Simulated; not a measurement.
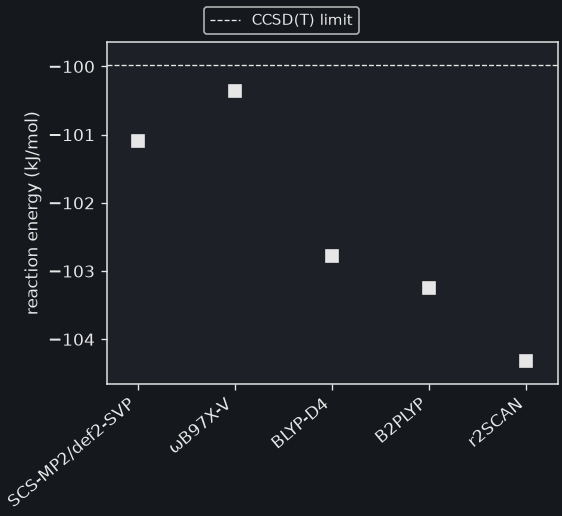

Electronic reaction energy of C₂H₇BrSi (C[SiH](C)Br) + HCl (Cl) → CH₄BrClSi (C[SiH](Cl)Br) + CH₄ (C) (SMILES in brackets) at several levels (functionals in def2-TZVPP unless a basis is named), isolated molecules at PBE0-D4 triple-zeta geometries, minima by their frequencies, no zero-point or thermal terms. The line is frozen-core CCSD(T) at the basis limit (MP2 extrapolated from triple and quadruple zeta, plus CCSD(T) less MP2 in a smaller set). B2PLYP holds a correlation term that converges slowly with the basis, so part of the distance to the limit is basis error. No dispersion term is added to B2PLYP and r2SCAN. The distance of SCS-MP2/def2-SVP to the limit includes basis error.

### Which level comes closest to the line (CCSD(T) limit), and which misses most?

Closest ωB97X-V (−100.4 kJ/mol), against −100.0 kJ/mol; farthest r2SCAN (−104.3 kJ/mol).

### What do zero-point energy and temperature add?

Zero-point change 7.9 kJ/mol; at 298.15 K and 1 bar the CCSD(T) limit plus thermal terms gives an enthalpy of reaction of −92.7 and a free energy of −90.9 kJ/mol (harmonic PBE0-D4 modes, ideal gas).

Known limits of this run: no scalar relativity up to krypton; outer-core shells are correlated without core-valence functions, which makes the correlated values less sure.
